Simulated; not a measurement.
# Spin-resolved bands of the MXene Ti₃N₂F₂

The MXene sheet Ti₃N₂F₂, relaxed in the plane (a = 3.025 Å in the plane). The run ends with a net moment of 1.2 μB a cell. Calculated with the r²SCAN functional (a plane-wave cutoff of 500 eV and 18 × 18 × 1 k-points). Zero is the Fermi level.

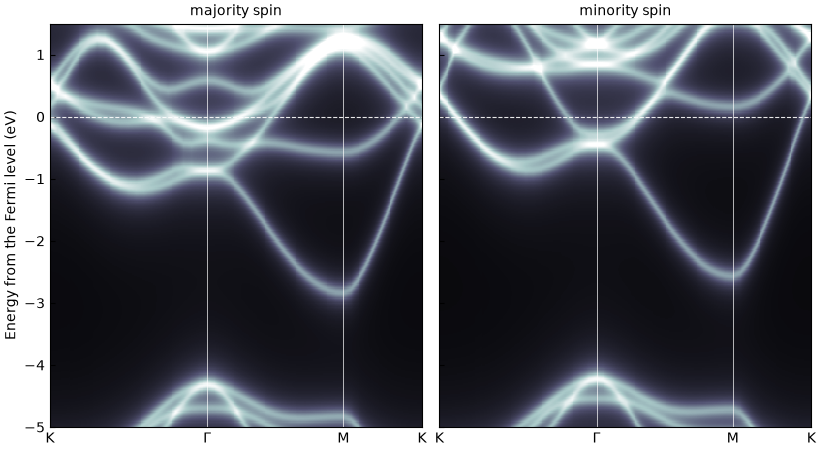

Both spins have states at or near the Fermi level along this path. At Γ, 8 majority and 6 minority levels are filled in the window shown. The state was reached from one start with typed moments; other magnetic orders weren't compared here. r²SCAN tends to exaggerate moments in metals, and gives one to some in which none is measured. For this picture levels are drawn 200 meV wide (full width at half height), and joined by number between the computed points, so a crossing can look like a narrow gap; bright means much weight. Spin–orbit coupling is left out.

The run (SCF, states at listed k-points, fields at the nuclei and DOS, r2SCAN, spin-polarised, Ti3N2F2, 7 atoms, k-mesh 18×18×1, cutoff 500 eV) took 54 s on 8 threads of Arm Neoverse N1, shared host.
